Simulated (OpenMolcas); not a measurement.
## Run report: SiH3 (charge −1), geometry relaxation (part 1 of 4)

System: SiH3, charge −1.
Method: CASSCF/ANO-XS-VDZP, DKH2 (OpenMolcas 26.06).

The run did not end well. The geometry comes from this level: PBE0-D4/def2-TZVPD.

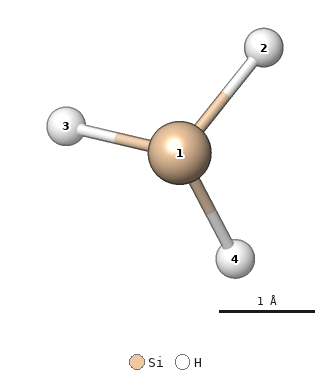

**Figure 1.** The starting structure (ball-and-stick view, seen on its broad side; atoms are numbered from 1 in the order of the input). Bond lengths as drawn: H–Si 1.55 Å.

### What the run reported

```json
{"quantity": "outcome", "value": "not converged"}
{"quantity": "basis functions", "value": "33"}
{"quantity": "hardware", "value": "1 thread of Intel Xeon @ 2.50GHz (Skylake/Cascade Lake), 176 GiB of memory available, shared host"}
{"quantity": "wall time", "value": "21 s"}
{"quantity": "peak memory", "value": "0.084 GiB"}
```

### Diagnosis

The run did not converge. Its last values are not results.

### Input
```
&GATEWAY
 Coord
 4
 angstrom
 Si       0.539700      -0.050700      -0.300900
 H        0.426600       0.622300       1.085900
 H       -0.298500      -1.283700       0.106800
 H       -0.667800       0.712200      -0.891800
 Basis=ANO-XS-VDZP
 Group=NoSym
 RICD
>>> COPY $CurrDir/step2.RasOrb $Project.RasOrb
>>> EXPORT MOLCAS_MAXITER=40
>>> Do While

&SEWARD
 Relativistic=R02E00

&RASSCF
 FileOrb=$Project.RasOrb
 Spin=1
 Nactel=8 0 0
 Inactive=5
 Ras2=7
 CIRoot=4 4 1
 RlxRoot=2
 OrbListing=Nothing
 OrbAppear=Compact

&SLAPAF
>>> EndDo
```

Command:
```bash
export MOLCAS_MEM=1860
pymolcas step3.inp > step3.log
```

### Log
```
--- Start Module: gateway ---

                                              &GATEWAY

                       available to each process: 1.9 GB of memory, 1 thread

++    Symmetry information:
      ---------------------

                    Character Table for C1

                             E
                    a        1  x, y, xy, Rz, z, xz, Ry, yz, Rx, I
--

++    Basis set information:
      ----------------------

      Basis set label: SI.ANO-XS...4S3P1D.

      Electronic valence basis set:
      ------------------
      Associated Effective Charge  14.000000 au
      Associated Actual Charge     14.000000 au
      Nuclear Model: Finite nucleus - Gaussian distribution
        Gaussian exponent, Xi/bohr**(-2):  4.34677E+08

      Shell  nPrim  nBasis  Cartesian Spherical Contaminant
         s      11       4        X
         p       7       3        X
         d       1       1                 X

      Basis set label: H.ANO-XS...2S1P.

      Electronic valence basis set:
      ------------------
      Associated Effective Charge   1.000000 au
      Associated Actual Charge      1.000000 au
      Nuclear Model: Finite nucleus - Gaussian distribution
        Gaussian exponent, Xi/bohr**(-2):  2.12482E+09

      Shell  nPrim  nBasis  Cartesian Spherical Contaminant
         s       4       2        X
         p       1       1        X
--

++    Molecular structure info:
      -------------------------

                    ************************************************
                    **** Cartesian Coordinates / bohr, angstrom ****
                    ************************************************

     Center  Label                x              y              z                     x              y              z
        1      SI1              1.019885      -0.095809      -0.568619              0.539700      -0.050700      -0.300900
        2      H2               0.806157       1.175977       2.052054              0.426600       0.622300       1.085900
        3      H3              -0.564083      -2.425841       0.201823             -0.298500      -1.283700       0.106800
        4      H4              -1.261959       1.345863      -1.685258             -0.667800       0.712200      -0.891800

                    ***************************************
                    *    InterNuclear Distances / bohr    *
                    ***************************************

               1 SI1           2 H2            3 H3            4 H4
    1 SI1      0.000000
    2 H2       2.920795        0.000000
    3 H3       2.920888        4.274811        0.000000
    4 H4       2.920978        4.274747        4.274793        0.000000

                    *******************************************
                    *    InterNuclear Distances / angstrom    *
                    *******************************************

               1 SI1           2 H2            3 H3            4 H4
    1 SI1      0.000000
    2 H2       1.545618        0.000000
    3 H3       1.545667        2.262132        0.000000
    4 H4       1.545715        2.262099        2.262123        0.000000

                    **************************************
                    *    Valence Bond Angles / degree    *
                    **************************************
                          Atom centers                 Phi
                      2 H2       1 SI1      3 H3        94.07
                      2 H2       1 SI1      4 H4        94.07
                      3 H3       1 SI1      4 H4        94.07
--

            Nuclear Potential Energy             15.08098368 au

--- Stop Module: gateway /rc=_RC_ALL_IS_WELL_ ---

>>> COPY step2.RasOrb step3.RasOrb

>>> EXPORT MOLCAS_MAXITER = 40

--- Start Module: seward ---

                                              &SEWARD

                       available to each process: 1.9 GB of memory, 1 thread

               SEWARD will generate:
                  Multipole Moment integrals up to order  2
                  Kinetic Energy integrals
                  Nuclear Attraction integrals (finite nuclei - Gaussian type)
                  One-Electron Hamiltonian integrals
                  Velocity integrals
                  Relativistic Douglas-Kroll-Hess integrals:
                    - Parametrization         : EXP
                    - DKH order of Hamiltonian: 2
                    - DKH order of Properties : 0
                         - multipole moment operators
                         - electric potential operators
                         - contact operators
                  Orbital angular momentum around (  0.8873  -0.0833  -0.4947 )
                  Velocity quadrupole around (  0.8873  -0.0833  -0.4947 )
                  RI decomposed two-electron repulsion integrals stored Cholesky style
                   - acCD auxiliary basis
                   - CD Threshold:   1.00E-04

                   Integrals are discarded if absolute value <: 1.00E-14
                   Integral cutoff threshold is set to       <: 1.00E-16

            Nuclear Potential Energy             15.08098368 au

      Basis set specifications :
      Symmetry species         a
      Basis functions           33

--- Stop Module: seward /rc=_RC_ALL_IS_WELL_ ---

--- Start Module: rasscf ---

                                              &RASSCF

                       available to each process: 1.9 GB of memory, 1 thread

      Header of the ONEINT file:
      --------------------------

      OrdInt status: non-squared

      Cartesian coordinates in angstrom:
      -----------------------------------------------------
      No.  Label        X            Y            Z
      -----------------------------------------------------
       1   SI1        0.53970000  -0.05070000  -0.30090000
       2   H2         0.42660000   0.62230000   1.08590000
       3   H3        -0.29850000  -1.28370000   0.10680000
       4   H4        -0.66780000   0.71220000  -0.89180000
      -----------------------------------------------------
      Nuclear repulsion energy =   15.08098368

++    Wave function specifications:
      -----------------------------

      Number of closed shell electrons          10
      Number of electrons in active shells       8
      Max number of holes in RAS1 space          0
      Max nr of electrons in RAS3 space          0
      Number of inactive orbitals                5
      Number of active orbitals                  7
      Number of secondary orbitals              21
      Spin quantum number                      0.0
      State symmetry                             1
--

++    Orbital specifications:
      -----------------------

      Symmetry species                           1
                                                 a
      Frozen orbitals                            0
      Inactive orbitals                          5
      Active orbitals                            7
      RAS1 orbitals                              0
      RAS2 orbitals                              7
      RAS3 orbitals                              0
      Secondary orbitals                        21
      Deleted orbitals                           0
      Number of basis functions                 33
--

++    CI expansion specifications:
      ----------------------------

      Number of CSFs                           490
      Number of spin combinations              630
      Number of determinants                  1225
      Number of root(s) required                 4
      Root chosen for geometry opt.              2
      CI roots used                              1     2     3     4
      weights                                0.250 0.250 0.250 0.250
      highest root included in the CI            4
      max. size of the explicit Hamiltonian    200
--

++    Optimization specifications:
      ----------------------------

      RASSCF algorithm: LK RI/DF
      Maximum number of macro iterations       200
      Maximum number of SX iterations          100
      Threshold for RASSCF energy            1.000E-08
      Threshold for max MO rotation          1.000E-01
      Threshold for max BLB element          1.000E-04
      Level shift parameter                  5.000E-01
      Make Quasi-Newton update
--

      The MO-coefficients are taken from the file:
      step3.RasOrb
      Title: RASSCF average (pseudo-natural) orbitals

      Total molecular charge   -1.00

      ************************************************************************************************************************
      *                                            Wave function control section                                             *
      ************************************************************************************************************************

                                         RASSCF iterations: Energy and convergence statistics
                                         ----------------------------------------------------

          iter iter root      energy       change     param      element    value   shift minimum  type update hh:mm:ss
 Nr of preliminary CI iterations:   3
        1   1    3    0  -291.03972590    0.00E+00   1.41E-04    9  19 1  4.66E-05   0.02   0.00    SX    NO    0:00:00
        2   1    3    0  -291.03972592   -1.83E-08*  4.47E-05   12  19 1  6.74E-06   0.02   0.00    SX    NO    0:00:00
        3   1    3    0  -291.03972592   -1.24E-09  -1.85E-05    7  17 1  2.42E-06   0.02   0.00    SX    NO    0:00:00
        4   5    3    0  -291.03972803   -2.11E-06*  8.91E-05    9  19 1 -3.97E-05   0.02   0.00    SX    NO    0:00:00
        5   1    3    0  -291.03972804   -1.08E-08* -4.46E-05    7  17 1 -5.33E-06   0.02   1.22    QN   YES    0:00:00
        6   3    3    0  -291.03972804   -1.92E-09   6.52E-05   12  19 1 -3.46E-06   0.02   1.10    QN   YES    0:00:00
      Convergence after  6 iterations
        7   3    3    0  -291.03972804   -2.03E-09   6.52E-05    6  16 1 -3.13E-06   0.02   1.10    QN   YES    0:00:00

      ************************************************************************************************************************
                                                      Wave function printout:
                       occupation of active orbitals, and spin coupling of open shells (u,d: Spin up or down)
      ************************************************************************************************************************

      Note: transformation to natural orbitals
      has been made, which may change the order of the CSFs.

      printout of CI-coefficients larger than  0.05 for root  1
      energy=    -291.230524
      conf/sym  1111111     Coeff  Weight
             1  2222000  -0.97896 0.95836
             3  2220200   0.06576 0.00433
             6  2220020   0.06576 0.00432
             7  222u00d  -0.05743 0.00330
            11  22u2d00  -0.05797 0.00336
            33  2u220d0   0.05797 0.00336

      printout of CI-coefficients larger than  0.05 for root  2
      energy=    -291.000012
      conf/sym  1111111     Coeff  Weight
             2  222ud00   0.96023 0.92205
            11  22u2d00  -0.11867 0.01408
            13  22u20d0  -0.06504 0.00423
            19  22u200d  -0.05263 0.00277
            31  2u22d00   0.06503 0.00423
            33  2u220d0  -0.11863 0.01407
           135  202ud20  -0.05792 0.00335

      printout of CI-coefficients larger than  0.05 for root  3
      energy=    -290.999999
      conf/sym  1111111     Coeff  Weight
             4  222u0d0   0.96023 0.92204
             5  2220ud0  -0.06014 0.00362
            11  22u2d00  -0.06505 0.00423
            13  22u20d0   0.11866 0.01408
            31  2u22d00  -0.11866 0.01408
            33  2u220d0  -0.06502 0.00423
            39  2u2200d   0.05264 0.00277
            73  220u2d0   0.05793 0.00336

      printout of CI-coefficients larger than  0.05 for root  4
      energy=    -290.928377
      conf/sym  1111111     Coeff  Weight
             1  2222000   0.06268 0.00393
             3  2220200   0.08014 0.00642
             6  2220020   0.08009 0.00641
             7  222u00d  -0.94157 0.88656
            11  22u2d00   0.11636 0.01354
            12  22ud200   0.06361 0.00405
            17  22ud020  -0.06358 0.00404
            20  22udu0d   0.09458 0.00895
            33  2u220d0  -0.11634 0.01353
            34  2u2dud0   0.08992 0.00809
            43  2u2d0ud  -0.09457 0.00894
            78  220u20d  -0.06263 0.00392
           143  202u02d  -0.06262 0.00392

      Natural orbitals and occupation numbers for root  1
      sym 1:   1.994332   1.984006   1.984003   1.973140   0.025775   0.025771   0.012973

      Natural orbitals and occupation numbers for root  2
      sym 1:   1.988549   1.956756   1.981504   1.064963   0.936905   0.047033   0.024289

      Natural orbitals and occupation numbers for root  3
      sym 1:   1.987990   1.961669   1.977203   1.040483   0.045350   0.964098   0.023206

      Natural orbitals and occupation numbers for root  4
      sym 1:   1.990733   1.946314   1.946294   1.043918   0.078181   0.078140   0.916420

      ************************************************************************************************************************
      *                                                    Final results                                                     *
      ************************************************************************************************************************

++    Final optimization conditions:
      ------------------------------

      Average CI energy                            -291.03972804
      RASSCF energy for state  2                   -291.00001205
      Super-CI energy                                -0.00000000
      RASSCF energy change                            0.00000000
      Max change in MO coefficients              -1.402E-04
      Max non-diagonal density matrix element     6.516E-05
      Maximum BLB matrix element                 -3.133E-06
      (orbital pair   6,  16 in symmetry   1)
      Norm of electronic gradient            6.769E-02
--

      Final state energy(ies):
      ------------------------

::    RASSCF root number  1 Total energy:   -291.23052367
::    RASSCF root number  2 Total energy:   -291.00001205
::    RASSCF root number  3 Total energy:   -290.99999941
::    RASSCF root number  4 Total energy:   -290.92837706
      Von Neumann Entropy (Root   1) =  0.25526

      Mulliken population analysis for root number:  1
      -----------------------------------------------

++    Molecular charges:
      ------------------

      Mulliken charges per centre
      ---------------------------

                SI1     H2      H3      H4
      Total   14.3461  1.2179  1.2180  1.2180

      N-E     -0.3461 -0.2179 -0.2180 -0.2180

      Total electronic charge=   18.000000

      Total            charge=   -1.000000
--

      Expectation values of various properties for root number:  1
      -----------------------------------------------------------

++    Molecular properties:
      ---------------------

      Charge (e):
                      =   -1.0000
      Dipole Moment (debye):
      Origin of the operator (angstrom)=    0.4695   -0.0441   -0.2618
                   X= -2.1624E-01               Y=  2.0293E-02               Z=  1.2095E-01           Total=  2.4860E-01
      Center of Charge (angstrom)
                     X=    0.51453696               Y=   -0.04832865               Z=   -0.28695245
      Quadrupole Moment (debye*angstrom):
      Origin of the operator (angstrom)=    0.4695   -0.0441   -0.2618
                  XX= -2.4034E+01              XY=  2.1187E-01              XZ=  1.2565E+00              YY= -2.1800E+01
                  YZ= -1.1796E-01              ZZ= -2.2481E+01
      In traceless form (debye*angstrom)
                  XX= -1.8934E+00              XY=  3.1781E-01              XZ=  1.8847E+00              YY=  1.4571E+00
                  YZ= -1.7693E-01              ZZ=  4.3632E-01
--

      LoProp population analysis for root number:  1
      -----------------------------------------------

++    LoProp analysis:
      ----------------

++    Static properties:
      ------------------

      LoProp Charges per center

                   SI1      H2       H3       H4
      Nuclear     14.0000   1.0000   1.0000   1.0000
      Electronic -14.3867  -1.2044  -1.2044  -1.2044

      Total       -0.3867  -0.2044  -0.2044  -0.2044
--

      Natural Bond Order analysis for root number:  1
```
